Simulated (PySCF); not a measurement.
```xyz
14
charge 0, multiplicity 1
Cl    3.6405   -1.1282   -0.2317
C     2.3798    0.0975   -0.4072
Ge    0.6361   -0.7532    0.1013
O    -0.3091    0.0734    1.3700
C    -1.4534    0.6994    0.8249
C    -1.8042    0.0247   -0.5117
O    -0.6098   -0.4067   -1.1302
H     2.6307    0.9299    0.2462
H     2.3737    0.4301   -1.4420
H     0.7867   -2.2136    0.4733
H    -1.2423    1.7611    0.6657
H    -2.2711    0.5979    1.5410
H    -2.3015    0.7224   -1.1881
H    -2.4570   -0.8353   -0.3337
```

What structure does this define?

It has 14 atoms: 3 carbon, 7 hydrogen, 1 chlorine, 1 germanium and 2 oxygen (C₃H₇ClGeO₂). Its SMILES string is `Cl[CH2][GeH]1[O]CC[O]1`. Among its groups: C–Cl bond. Coordination, clear cases only: 3 C tetrahedral; 2 O bent.

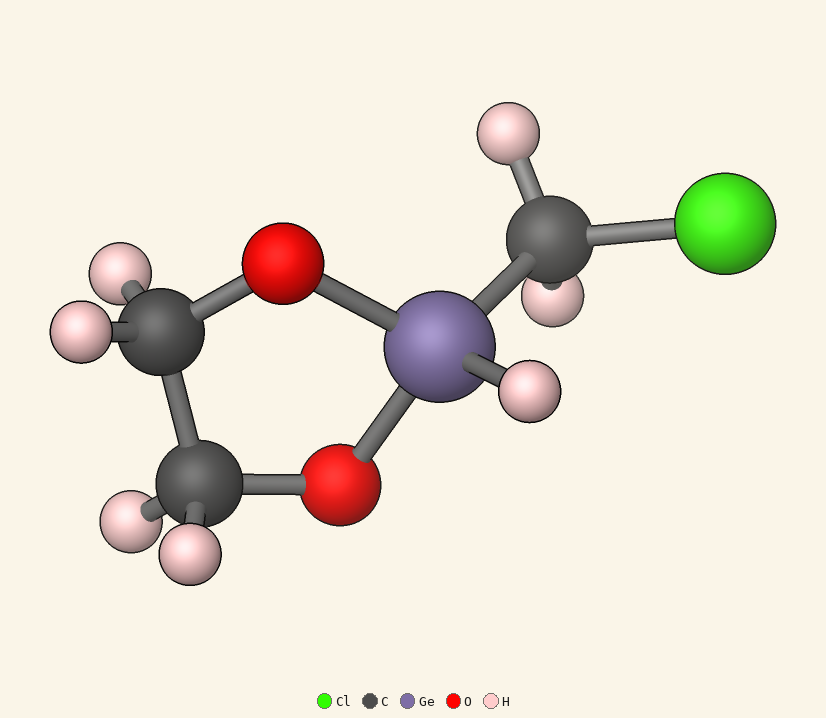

(Drawn from a calculation with PySCF.)

The TDDFT B3LYP/def2-SVPD run behind this (14 atoms in its input) needed 1.9 min (wall time) on one thread of Intel Xeon at 2.5 GHz, with a peak memory of 0.89 GiB. The host was shared with other jobs, which can slow a run.
